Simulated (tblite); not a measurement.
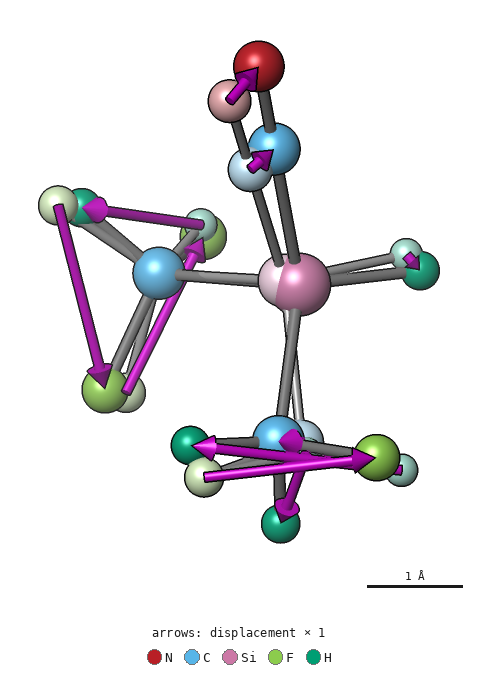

This is a relaxation of C₃H₄F₃NSi. The starting structure is drawn faded, the final one solid; purple arrows show the displacements, at their true length. The two geometries are superimposed by the best rigid fit.

Style: ball-and-stick. Shown from a free direction.

All numbers below come from GFN2-xTB geometry optimisation, gas phase (tblite 0.8.0). 

What happened in the run?

Over 204 geometry steps the energy falls by 11247.8 kJ/mol. The largest move after the best rigid fit is that of an H atom, 2.31 Å. By element the largest moves are H 2.31 Å, F 2.10 Å, N 0.54 Å, C 0.39 Å, Si 0.16 Å. Among the contacts that change: C–H 0.298 → 1.095 Å, H–H 1.019 → 1.775 Å, F–H 1.305 → 1.989 Å, C–Si 1.854 → 1.949 Å. Among the angles between lasting bonds that change: F–C–H 54.4° → 106.6°, H–C–H 59.9° → 108.3°, Si–C–H 135.9° → 112.1°. Among other motions, groups turn about C–Si by about 120°. The run took 4.2 s on 1 thread of Intel(R) Xeon(R) Processor @ 2.50GHz, with other jobs on the host.
